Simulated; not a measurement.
## Al3GaSb4: single-point calculation

System: Al3GaSb4 (I-42m, 8 atoms in the cell).
Method: DFT, r2SCAN, plane waves, PAW.

The structure was built on a prototype by a generator; it need not be a known phase. The run did not end well. The geometry comes from this level: r2SCAN. Figures and captions count atoms from 1; the log counts them from 0 in places.

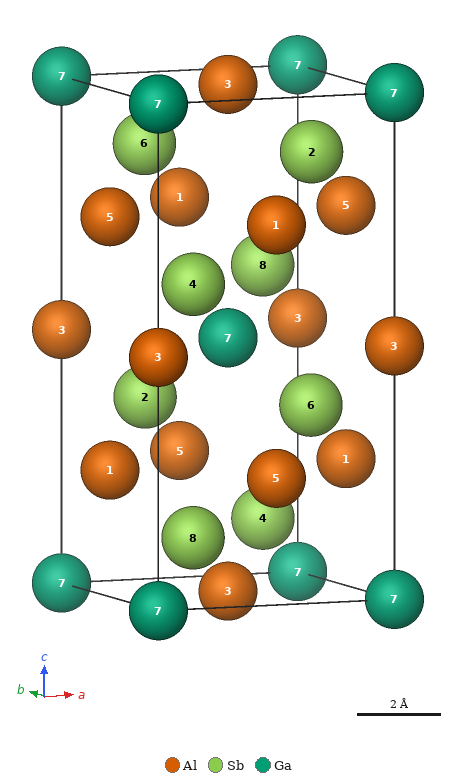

**Figure 1.** The structure (spheres-only view of the cell 2 times as large as that of the calculation, set on its symmetry axes, seen slightly off an axis; atoms are numbered from 1 in the order of the input). An atom can appear more than once, as a periodic image.

**The input**
```yaml
crystal:
  lattice:
    - [-3.0836769021, 3.0836769021, 6.167125221]
    - [3.0836769021, -3.0836769021, 6.167125221]
    - [3.0836769021, 3.0836769021, -6.167125221]
  atoms:
    - { symbol: Al, position: [0.75, 0.25, 0.5] }
    - { symbol: Sb, position: [0.1243126604, 0.6262127432, 0.0] }
    - { symbol: Al, position: [0.5, 0.5, 0.0] }
    - { symbol: Sb, position: [0.8756873396, 0.8756873396, 0.5019000828] }
    - { symbol: Al, position: [0.25, 0.75, 0.5] }
    - { symbol: Sb, position: [0.6262127432, 0.1243126604, 0.0] }
    - { symbol: Ga, position: [0.0, 0.0, 0.0] }
    - { symbol: Sb, position: [0.3737872568, 0.3737872568, 0.4980999172] }
kpoints:
  mp_grid: { grid: [6, 6, 6] }
hamiltonian:
  xc: r2scan
scf:
  occupations: { method: fixed }
dielectric: {}
```

Machine: 4 threads of Arm Neoverse V1, 24 GiB of memory available, shared host.

Run as:
```bash
dft run input.yaml --threads 4 --pin off --max-ram 6451MiB --backend cpu --events-out ev --progress --plain --runs-dir out
```

**What the program printed**
```
Engine: dft, aarch64-unknown-linux-gnu
Pseudopotentials: kind: paw
Pseudopotential: Al, paw, valence charge 3, recommended cutoff 500 eV (meta_gga), Al.paw
Pseudopotential: Sb, paw, valence charge 15, recommended cutoff 500 eV (meta_gga), Sb.paw
Pseudopotential: Ga, paw, valence charge 13, recommended cutoff 500 eV (meta_gga), Ga.paw
Functional definition: r2SCAN
  parameter k0 = 0.174
  parameter k1 = 0.065
  parameter a1 = 4.9479
  exchange = r2scan_x(k0 = k0, k1 = k1, a1 = a1)
  correlation = r2scan_c
Crystal: 8 atoms, lattice volume = 234.574 Å³
Basis set: ecut = 500 eV, 5943 PW (Γ), exchange–correlation on 240×240×240 points (64 copies of the dense FFT grid, shifted against one another)
Bands: 50, of which v1, the nominal top of the filled ones, is band 41 counted from 1 (40 counted from 0)
Symmetry: 8 space group operations
k-points: 112 of 216 (irreducible under 1 space group operation, time reversal used)
Non-local potential: Al, projectors of the file, l = 0: 2, l = 1: 2, l = 2: 1
Non-local potential: Sb, projectors of the file, l = 0: 2, l = 1: 2, l = 2: 2, l = 3: 2
Non-local potential: Ga, projectors of the file, l = 0: 2, l = 1: 2, l = 2: 3, l = 3: 1
PAW form: soft (Blöchl's): semilocal exchange-correlation on the pseudo side does not see the compensation charge
PAW frozen core: Al, regenerated for the run's functional (the file was generated under x = pbe(κ = 0.804, μ = 0.2195149727645171), c = pbe(β = 0.06672455060314922))
PAW frozen core: Sb, regenerated for the run's functional (the file was generated under x = pbe(κ = 0.804, μ = 0.2195149727645171), c = pbe(β = 0.06672455060314922))
PAW frozen core: Ga, regenerated for the run's functional (the file was generated under x = pbe(κ = 0.804, μ = 0.2195149727645171), c = pbe(β = 0.06672455060314922))
PAW one-centre angular grid: Al, 302 points (default); XC on 160 Gauss nodes
PAW one-centre angular grid: Sb, 590 points (default); XC on 160 Gauss nodes
PAW one-centre angular grid: Ga, 590 points (default); XC on 160 Gauss nodes
Initial density: superposition of atomic densities (neutral atoms: chi_scale 0, normalization atom), corrected by the library's trained network
Initial wavefunctions: pseudopotential atomic-orbital guess
Functional: x = r2scan, c = r2scan; τ floored in thin density (d = 2e-4 eV/Å³)
SCF iter   1: F=—  HF=-31410.017760 eV  |F-HF|=—  |Δ(HF+E_count)|=         —  Δρ=4.92e-3  dr2=4.03e-2  dr2_τ=2.11e-2  ethr=1.77e-3  ⟨swp⟩=5.1  Hψ=18882  notcnv=0  defer=617
preconditioner: auto → Resta (q_TF=auto, 2.290 Å⁻¹)  ε∞=3.2  [insulator: Δε(μ)=1.078 eV  Ē_g=10.544 eV  n_scr=44 (ndim 8)  ℏωp=15.7 eV  f_vac=0.031  ε∞_Penn≈3.2]
SCF iter   2: F=—  HF=-31410.072472 eV  |F-HF|=—  |Δ(HF+E_count)|=   5.47e-2  Δρ=1.97e-3  dr2=9.27e-3  dr2_τ=8.66e-5  ethr=4.92e-5  ⟨swp⟩=3.0  Hψ=9292  notcnv=0  defer=783
SCF iter   3: F=—  HF=-31410.071426 eV  |F-HF|=—  |Δ(HF+E_count)|=   1.05e-3  Δρ=1.25e-3  dr2=3.02e-3  dr2_τ=3.16e-5  ethr=1.13e-5  ⟨swp⟩=2.0  Hψ=7797  notcnv=0  defer=783
SCF iter   4: F=—  HF=-31410.071121 eV  |F-HF|=—  |Δ(HF+E_count)|=   3.05e-4  Δρ=1.96e-4  dr2=8.85e-5  dr2_τ=2.04e-6  ethr=3.68e-6  ⟨swp⟩=2.0  Hψ=7797  notcnv=0  defer=783
SCF iter   5: F=—  HF=-31410.071135 eV  |F-HF|=—  |Δ(HF+E_count)|=   1.43e-5  Δρ=5.78e-5  dr2=1.10e-5  dr2_τ=2.95e-7  ethr=1.08e-7  ⟨swp⟩=3.0  Hψ=9812  notcnv=0  defer=588
SCF iter   6: F=—  HF=-31410.071137 eV  |F-HF|=—  |Δ(HF+E_count)|=   1.92e-6  Δρ=1.41e-5  dr2=5.71e-7  dr2_τ=1.10e-8  ethr=1.34e-8  ⟨swp⟩=2.0  Hψ=7012  notcnv=0  defer=501
SCF iter   7: F=—  HF=-31410.071112 eV  |F-HF|=—  |Δ(HF+E_count)|=   2.53e-5  Δρ=3.24e-6  dr2=2.55e-8  dr2_τ=5.59e-10  ethr=6.96e-10  ⟨swp⟩=2.0  Hψ=7395  notcnv=0  defer=448
SCF iter   8: F=—  HF=-31410.071112 eV  |F-HF|=—  |Δ(HF+E_count)|=   2.10e-8  Δρ=8.41e-7  dr2=1.74e-9  dr2_τ=4.23e-11  ethr=3.11e-11  ⟨swp⟩=2.9  Hψ=9662  notcnv=0  defer=448
SCF iter   9: F=—  HF=-31410.071112 eV  |F-HF|=—  |Δ(HF+E_count)|=  2.51e-10  Δρ=1.84e-7  dr2=1.25e-10  dr2_τ=5.76e-12  ethr=2.12e-12  ⟨swp⟩=2.0  Hψ=9812  notcnv=0  defer=448
SCF iter  10: F=-31410.071112 eV  HF=-31410.071112 eV  |F-HF|=0.00e0  |Δ(HF+E_count)|=  1.09e-11  Δρ=6.83e-8  dr2=1.95e-11  dr2_τ=6.70e-13  ethr=1.00e-12  ⟨swp⟩=13.1  Hψ=22083  notcnv=0
SCF 1 converged in 10 iterations: F = -31410.071112 eV  dr2 = 1.95e-11
  greatest PAW one-centre occupation: 0.994 electrons in one spin orbital (limit 2), on the Ga atom at site 6 (counted from 0), in its partial waves of l = 2
```

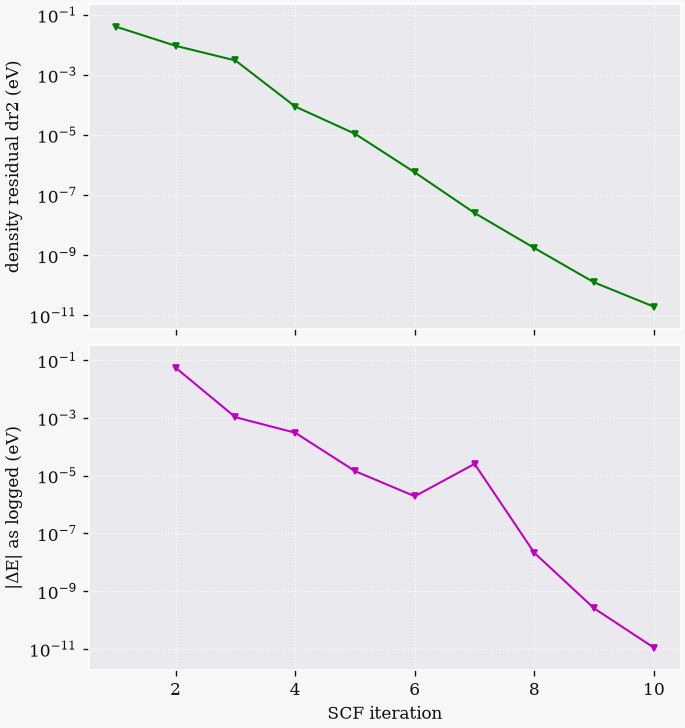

**Figure 2.** Convergence of the self-consistent field: density residual dr2 and size of the energy change against the SCF iteration. The run ended after 10 iterations.

```
NSCF: frozen V_eff on 4 k-points
DFPT response loops at Γ: preconditioner auto → Resta (q_TF=auto, 2.290 Å⁻¹)  ε∞=7.3 (no band partly filled); β = 1.00, the filter's whole step (`scf.mixing.beta` (0.50) is not read by the response loops at its default; to damp them type it under 1.00, their step now; it binds the ground state too); Broyden in place of MSR1
```

**Outcome**

- outcome: stopped at the time limit
- space group (tolerance 0.01 Å): I-42m (121)
- wall time: 4.6 min (CPU time 18 min)
- peak memory: 4.5 GiB

The run was cut off by its time limit, so the output is incomplete.
